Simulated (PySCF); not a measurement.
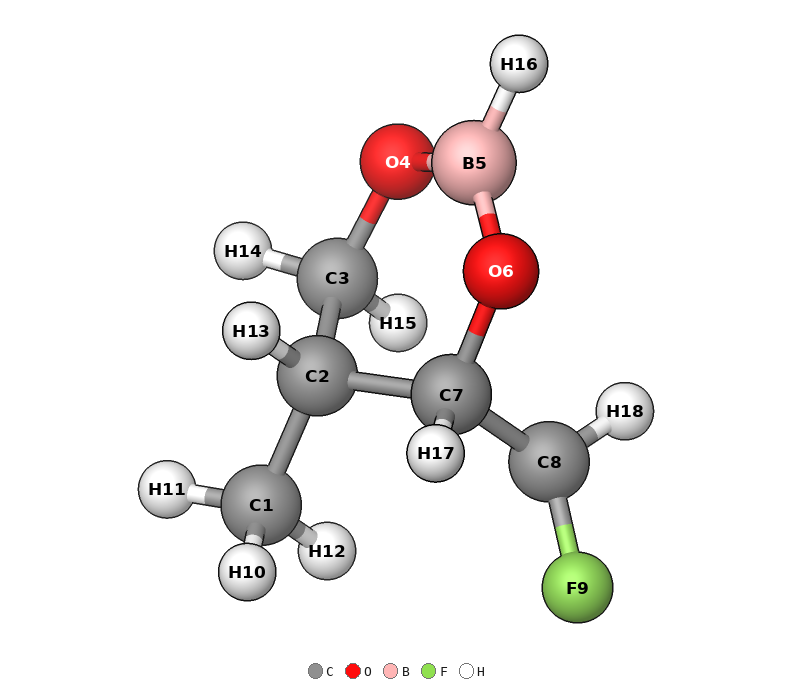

Charge 0, doublet. The geometry was computed by an optimisation with GFN2-xTB. No frequency run is at hand to confirm it as a minimum. Level of theory: UKS B3LYP, pcH-1 on B C F H O, non-relativistic (PySCF 2.14.0). Fermi-contact and spin-dipolar terms alone, no spin-orbit part.

> Which nucleus has the largest dipolar (anisotropic) hyperfine coupling?

19F at F9: principal values −280.8, −241.6, 522.4 MHz.

List the isotropic and dipolar parts for the nuclei with the largest dipolar parts, one of each equivalent set.

| atom | isotope | a_iso (MHz) | dipolar part (MHz) |
| --- | --- | --- | --- |
| F9 | 19F | 170.8 | −280.8, −241.6, 522.4 |
| C8 | 13C | 139.8 | −85.4, −82.5, 167.9 |
| H18 | 1H | −51.8 | −38.1, −2.4, 40.5 |
| H17 | 1H | 35.3 | −5.3, −4.3, 9.6 |
| H12 | 1H | 0.2 | −5.5, −3.8, 9.4 |
| O6 | 17O | −17.4 | −8.6, 3.9, 4.7 |
| H15 | 1H | −0.7 | −4.9, −3.3, 8.2 |
| C2 | 13C | 44.9 | −4.4, −3.7, 8.1 |

The geometry is semi-empirical. Around B such bond lengths and angles can be off by a tenth of an ångström or more and by several degrees, and values that hang on the shape move with them.

Run time: the PySCF run behind this (18 atoms in its input) took 1.7 min (wall time) on one thread of Arm Neoverse V1, with a peak memory of 1.1 GiB. The host was shared with other jobs.
